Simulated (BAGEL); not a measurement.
**C2H6AlN (Al(NCMe)H3): PBE0/6-31G(d) (density fitting with qzvpp-jkfit, spherical functions)**

Aim: the energy change on altering one bond length of C2H6AlN (Al(NCMe)H3) at PBE0/6-31G* (density fitting with qzvpp-jkfit, spherical functions), from 2 runs. 

Program for the calculation: BAGEL 1.2.2.

2 further runs of the same task are left out: 1 that didn't finish, 1 set aside as unsound or not needed. Runs told in other sessions of the task aren't counted.

### Step 1. The system as given

C2H6AlN: 10 atoms, total charge 0, spin state singlet. As SMILES, `[H][Al]([H])([H])<-[N]#CC`. The shape comes from GFN2-xTB, which is rough for such elements, and wasn't checked as a minimum.

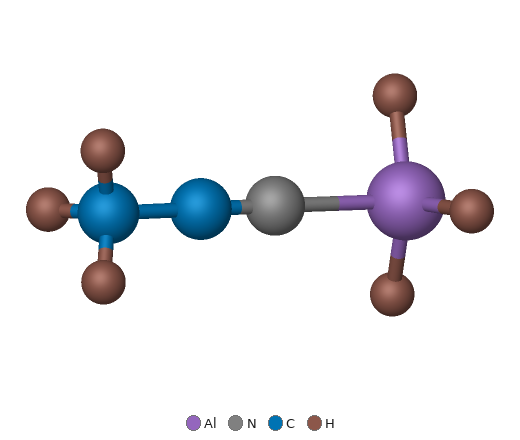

The structure, seen from a chosen angle (aluminium purple, nitrogen grey, carbon blue, hydrogen brown).

### Step 2. The energy at PBE0/6-31G(d) (density fitting with qzvpp-jkfit, spherical functions)

input.json reads:

```json
{ "bagel" : [

{
  "title" : "molecule",
  "basis" : "6-31gs.json",
  "df_basis" : "qzvpp-jkfit",
  "angstrom" : true,
  "geometry" : [
    { "atom" : "Al", "xyz" : [    0.000310,    0.006500,   -2.379560 ] },
    { "atom" : "N", "xyz" : [   -0.030830,    0.004850,   -0.394340 ] },
    { "atom" : "C", "xyz" : [   -0.013770,    0.000190,    0.750820 ] },
    { "atom" : "C", "xyz" : [    0.003440,   -0.006390,    2.173660 ] },
    { "atom" : "H", "xyz" : [   -1.019040,   -0.040950,    2.550250 ] },
    { "atom" : "H", "xyz" : [    0.493030,    0.897730,    2.535930 ] },
    { "atom" : "H", "xyz" : [    0.549840,   -0.881010,    2.526910 ] },
    { "atom" : "H", "xyz" : [    1.560420,    0.007590,   -2.557000 ] },
    { "atom" : "H", "xyz" : [   -0.772820,    1.352910,   -2.602760 ] },
    { "atom" : "H", "xyz" : [   -0.770580,   -1.341420,   -2.603900 ] }
  ]
},
{
  "title" : "ks",
  "xc_func" : "pbe0"
},
{
  "title" : "print",
  "file" : "orbitals.molden",
  "orbitals" : true
}

]}
```

The basis set 6-31G* is read from a file made from the Basis Set Exchange's data (not shown).

Started as:

```bash
$ BAGEL_NUM_THREADS=1 BAGEL input.json > input.out
```

What it wrote:

```text
* using 1 threads per process

  ===============================================================
  ===============================================================

  *** Geometry ***

  { "atom" : "Al", "xyz" : [      0.000586,      0.012283,     -4.496717 ] },
  { "atom" : "N", "xyz" : [     -0.058260,      0.009165,     -0.745195 ] },
  { "atom" : "C", "xyz" : [     -0.026022,      0.000359,      1.418844 ] },
  { "atom" : "C", "xyz" : [      0.006501,     -0.012075,      4.107622 ] },
  { "atom" : "H", "xyz" : [     -1.925707,     -0.077384,      4.819274 ] },
  { "atom" : "H", "xyz" : [      0.931692,      1.696464,      4.792213 ] },
  { "atom" : "H", "xyz" : [      1.039047,     -1.664868,      4.775168 ] },
  { "atom" : "H", "xyz" : [      2.948766,      0.014343,     -4.832030 ] },
  { "atom" : "H", "xyz" : [     -1.460418,      2.556629,     -4.918504 ] },
  { "atom" : "H", "xyz" : [     -1.456185,     -2.534916,     -4.920658 ] },

  Number of auxiliary basis functions:      463

  Since a DF basis is specified, we compute 2- and 3-index integrals:
    o Being stored without compression. Storage requirement is 0.019 GB

  Number of basis functions:       72
  Number of electrons      :       38

    * METHOD: MOLECULE                             0.21

  *** Kohn-Sham DFT ***

    * Removing 17169 points whose weight is below 1.00e-10
    * Grid points: 131891

  === Nuclear Repulsion ===
   133.1234255562

       - DIIS with orbital gradients will be used.

  === KS iteration (pbe0 / 6-31gs.json) ===
      0       -339.20559882          0.18243095           0.35
      1       -349.96505023          0.10367518           0.34
      2       -326.29135382          0.19580900           0.34
      3       -359.75730045          0.14550529           0.34
      4       -362.86399704          0.18521214           0.36
      5       -368.73890588          0.11009688           0.36
      6       -369.11281809          0.10725363           0.35
      7       -345.62633189          0.11511040           0.33
      8       -366.25207458          0.09267099           0.34
      9       -375.44894919          0.05567203           0.34
     10       -376.32427432          0.03050539           0.34
     11       -375.46630338          0.05615176           0.33
     12       -375.45166399          0.05502629           0.33
     13       -376.66944009          0.00379867           0.33
     14       -376.67498219          0.00169985           0.34
     15       -376.67513935          0.00164361           0.34
     16       -376.67587908          0.00016796           0.33
     17       -376.67588823          0.00001731           0.34
     18       -376.67588838          0.00001054           0.34
     19       -376.67588843          0.00000202           0.34
     20       -376.67588843          0.00000033           0.34
     21       -376.67588843          0.00000006           0.34
     22       -376.67588843          0.00000002           0.34
     23       -376.67588843          0.00000001           0.34
    * SCF iteration converged.

    * Permanent dipole moment:
           (   -0.000638,     0.008530,    -3.169694) a.u.

    * METHOD: KS                                   8.71

    * METHOD: PRINT                                0.01

  ===============================================================
```

Wall time 9.3 s (1 thread of Arm Neoverse V2, shared host); peak memory 0.44 GiB.

### Step 3. The distorted shape at the same level

dft.json reads:

```json
{ "bagel": [

{
  "title": "molecule",
  "basis": "6-31gs.json",
  "df_basis": "qzvpp-jkfit",
  "angstrom": "true",
  "geometry": [
    { "atom": "Al", "xyz": [      -0.020163,       0.012092,      -3.753800 ] },
    { "atom": "N", "xyz": [      -0.051303,       0.010442,      -1.768580 ] },
    { "atom": "C", "xyz": [      -0.013770,       0.000190,       0.750820 ] },
    { "atom": "C", "xyz": [       0.003440,      -0.006390,       2.173660 ] },
    { "atom": "H", "xyz": [      -1.019040,      -0.040950,       2.550250 ] },
    { "atom": "H", "xyz": [       0.493030,       0.897730,       2.535930 ] },
    { "atom": "H", "xyz": [       0.549840,      -0.881010,       2.526910 ] },
    { "atom": "H", "xyz": [       1.539947,       0.013182,      -3.931240 ] },
    { "atom": "H", "xyz": [      -0.793293,       1.358502,      -3.977000 ] },
    { "atom": "H", "xyz": [      -0.791053,      -1.335828,      -3.978140 ] }
  ]
},

{
  "title": "ks",
  "xc_func": "pbe0"
},

{
  "title": "print",
  "file": "orbitals.molden",
  "orbitals": "true"
}

]}
```

The basis set 6-31G* is read from a file made from the Basis Set Exchange's data (not shown).

Started as:

```bash
$ BAGEL_NUM_THREADS=1 BAGEL dft.json > dft.out
```

What it wrote:

```text
* using 1 threads per process

  ===============================================================
  ===============================================================

  *** Geometry ***

  { "atom" : "Al", "xyz" : [     -0.038103,      0.022851,     -7.093654 ] },
  { "atom" : "N", "xyz" : [     -0.096949,      0.019733,     -3.342132 ] },
  { "atom" : "C", "xyz" : [     -0.026022,      0.000359,      1.418844 ] },
  { "atom" : "C", "xyz" : [      0.006501,     -0.012075,      4.107622 ] },
  { "atom" : "H", "xyz" : [     -1.925707,     -0.077384,      4.819274 ] },
  { "atom" : "H", "xyz" : [      0.931692,      1.696464,      4.792213 ] },
  { "atom" : "H", "xyz" : [      1.039047,     -1.664868,      4.775168 ] },
  { "atom" : "H", "xyz" : [      2.910078,      0.024910,     -7.428967 ] },
  { "atom" : "H", "xyz" : [     -1.499107,      2.567197,     -7.515441 ] },
  { "atom" : "H", "xyz" : [     -1.494874,     -2.524349,     -7.517595 ] },

  Number of auxiliary basis functions:      463

  Since a DF basis is specified, we compute 2- and 3-index integrals:
    o Being stored without compression. Storage requirement is 0.019 GB

  Number of basis functions:       72
  Number of electrons      :       38

    * METHOD: MOLECULE                             0.21

  *** Kohn-Sham DFT ***

    * Removing 15706 points whose weight is below 1.00e-10
    * Grid points: 133354

  === Nuclear Repulsion ===
   110.2260371381

       - DIIS with orbital gradients will be used.

  === KS iteration (pbe0 / 6-31gs.json) ===
      0       -350.67667449          0.12728789           0.35
      1       -353.24449566          0.11143013           0.34
      2       -342.37767031          0.13957724           0.34
      3       -371.23115627          0.10329927           0.34
      4       -367.59214040          0.09305797           0.34
      5       -372.54360294          0.07548300           0.34
      6       -374.13194899          0.05456774           0.34
      7       -363.18563699          0.08800597           0.34
      8       -374.00502108          0.05066551           0.34
      9       -375.58086251          0.03248009           0.34
     10       -374.52671291          0.05108096           0.35
     11       -375.79878833          0.02464756           0.35
     12       -375.91561769          0.02000529           0.35
     13       -372.30639666          0.05668034           0.36
     14       -375.75420133          0.02778522           0.35
     15       -375.76855170          0.02692820           0.35
     16       -375.74671091          0.02758405           0.36
     17       -375.81621342          0.02530913           0.36
     18       -375.32934911          0.04137476           0.35
     19       -372.44045701          0.06118372           0.37
     20       -375.77475632          0.02618541           0.35
     21       -375.93813556          0.01840460           0.36
     22       -376.16560036          0.00432787           0.35
     23       -376.17578913          0.00232852           0.36
     24       -376.18154403          0.00093516           0.36
     25       -376.18380821          0.00086101           0.35
     26       -376.18504836          0.00052620           0.36
[... 39 lines of this table left out ...]
     66       -376.18849207          0.00000004           0.36
     67       -376.18849207          0.00000003           0.36
     68       -376.18849207          0.00000002           0.36
     69       -376.18849207          0.00000002           0.36
     70       -376.18849207          0.00000002           0.36
     71       -376.18849207          0.00000001           0.36
     72       -376.18849207          0.00000002           0.35
     73       -376.18849207          0.00000001           0.35
     74       -376.18849207          0.00000001           0.35
     75       -376.18849207          0.00000001           0.36
     76       -376.18849207          0.00000001           0.36
     77       -376.18849207          0.00000001           0.36
     78       -376.18849207          0.00000001           0.36
    * SCF iteration converged.

    * Permanent dipole moment:
           (   -0.100464,     0.017192,    -3.641711) a.u.

    * METHOD: KS                                  28.57

    * METHOD: PRINT                                0.01

  ===============================================================
```

Wall time 29 s (1 thread of Arm Neoverse V2, shared host); peak memory 0.45 GiB.

### Step 4. Summary of results

Level: PBE0/6-31G* (density fitting with qzvpp-jkfit, spherical functions).

| quantity | value |
| --- | --- |
| first shape: total energy | -376.67589 Eh |
| first shape: dipole moment | 8.06 D |
| first shape: HOMO energy | -7.14 eV |
| first shape: LUMO energy | -0.53 eV |
| first shape: HOMO–LUMO gap | 6.60 eV |
| distorted shape: total energy | -376.18849 Eh |
| distorted shape: dipole moment | 9.26 D |
| distorted shape: HOMO energy | -5.82 eV |
| distorted shape: LUMO energy | -4.21 eV |
| distorted shape: HOMO–LUMO gap | 1.62 eV |
| energy change with the N2–C3 bond stretched from 1.145 to 2.520 Å | 13.263 eV |

**Reading.** With the N2–C3 bond stretched from 1.145 to 2.520 Å the energy rises by 13.26 eV (1280 kJ/mol). The first shape isn't relaxed at this level, so the change isn't measured from a minimum. A restricted reference can't describe the breaking bond well at this length.
